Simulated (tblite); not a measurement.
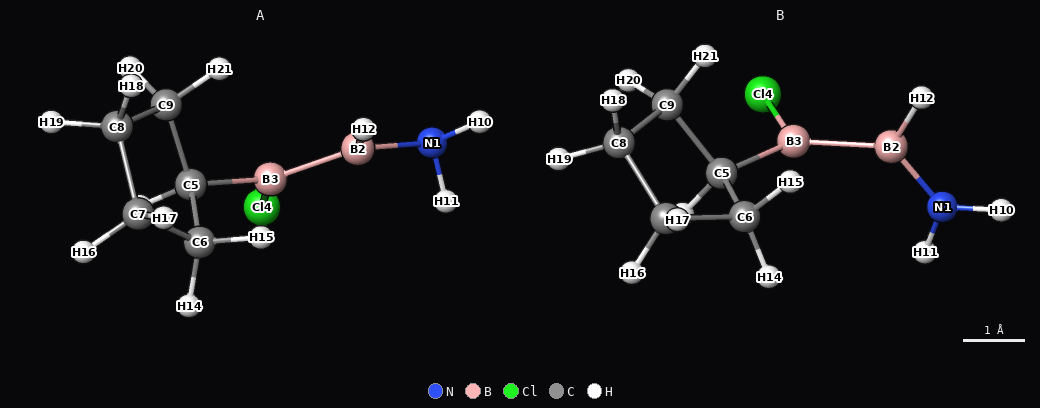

Two geometries of C₅H₁₂B₂ClN, drawn at one scale. One is the start of a relaxation, the other its converged end. Style: ball-and-stick. Shown at a tilt.

These are results of GFN2-xTB geometry optimisation, gas phase in tblite, not measurements. 

Which of the two is the end point?

Answer. Structure B is the relaxed one. After 157 geometry steps the energy has fallen by 29.4 kcal/mol. The largest move after the best rigid fit is that of the Cl atom, 1.94 Å. Largest moves by element: Cl 1.94 Å, H 1.47 Å, N 1.13 Å, B 0.63 Å, C 0.62 Å. Among the contacts that change: B–N 1.534 → 1.383 Å, B–Cl 1.856 → 1.727 Å, H–N 1.041 → 1.007 Å, C–C 1.515 → 1.543 Å. Bond angles that change, for instance: B–N–H 106.5° → 123.9°, B–N–H 107.0° → 124.1°, H–N–H 107.7° → 112.0°. Groups turn about B–B by about 85°, B–C by about 55°. Cost: 2.4 s on 1 thread of Arm Neoverse N1, with other jobs on the host.
